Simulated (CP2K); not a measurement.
# Propiolic acid: bond lengths and angles

Propiolic acid (C₃H₂O₂), its geometry optimised with PBE in CP2K. Hydrogen atoms carry no label.

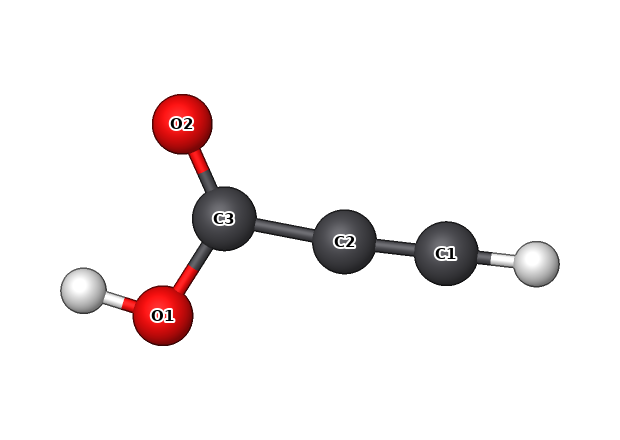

All atoms other than hydrogen lie in one plane, to within 0.01 Å. Among the bonds without hydrogen the shortest is a C–C bond with 1.212 Å, the longest a C–C bond with 1.444 Å. As a rule a carbon–carbon single bond measures about 1.54 Å, a double bond 1.34 Å and a triple bond 1.20 Å, so the lengths tell the bonds apart.

| bond | length (Å) |
| --- | --- |
| C1–C2 | 1.212 |
| C2–C3 | 1.444 |
| C3–O1 | 1.369 |
| C3–O2 | 1.221 |

```
   angle  degrees
C1–C2–C3    175.7
C2–C3–O1    111.9
C2–C3–O2    124.3
O1–C3–O2    123.9
```

Measured cost: 3.8 min on 2 threads of Arm Neoverse V1, shared host (CP2K, relaxation, PBE, C3H2O2, 7 atoms, basis TZV2P-MOLOPT).
